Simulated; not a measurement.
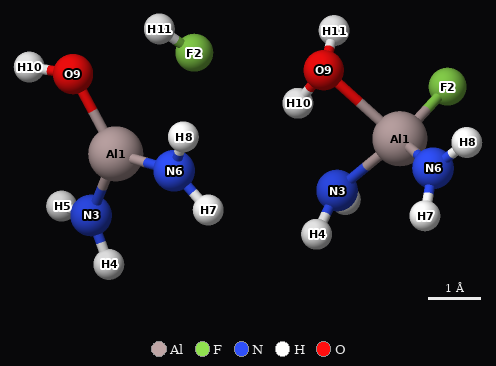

Two geometries of AlN2H6OF, drawn at one scale. One is the start of a relaxation, the other its converged end. The picture is a ball-and-stick view, seen from a free direction.

The calculation used RKS r2SCANh-D4/def2-SVP. Settings: no spin polarisation; force threshold 0.03 eV/Å; at most 50 steps.

> Which one is relaxed?

The right one is the relaxed one. The run was meant to prepare an end point of a later path (reaction) calculation, from a guessed geometry; whether the relaxed structure still is that end point isn't judged here. The largest move after the best rigid fit is that of H11, 1.47 Å. Largest moves by element: H 1.47 Å, Al 0.81 Å, F 0.69 Å, N 0.49 Å, O 0.21 Å. Among the contacts that change: F2–H11 0.926 → 2.534 Å, O9–H11 2.198 → 0.967 Å, Al1–F2 2.884 → 1.684 Å, Al1–O9 1.758 → 1.998 Å. New bonds form, among them: Al1–F2 (2.88 → 1.68 Å), O9–H11 (2.20 → 0.97 Å). Bonds break, among them: F2–H11 (0.93 → 2.53 Å). Bond angles that change, for instance: Al1–O9–H10 121.6° → 83.7°, N3–Al1–O9 120.1° → 85.4°, Al1–N3–H5 125.6° → 118.9°. The energy falls by 1.320 eV in 27 accepted moves (29 points after the start). Largest force component: 0.79 eV/Å at the start, 0.026 eV/Å at the end. The line search rejected the trial steps at points 20, 23 of the run, counted from 0. The forces were under the threshold at step 21 (counted from 0), but the run went on from there.

Timing: the r2SCANh-D4/def2-SVP relaxation behind this (11 atoms in its input) needed 66 s on 4 threads of Arm Neoverse V2, with a peak memory of 0.25 GiB. The command was `dft run input.yaml --threads 4 --pin off --max-ram 5120MiB --backend cpu --events-out ev --progress --plain --runs-dir out`. The host was shared, and the program was a development build.
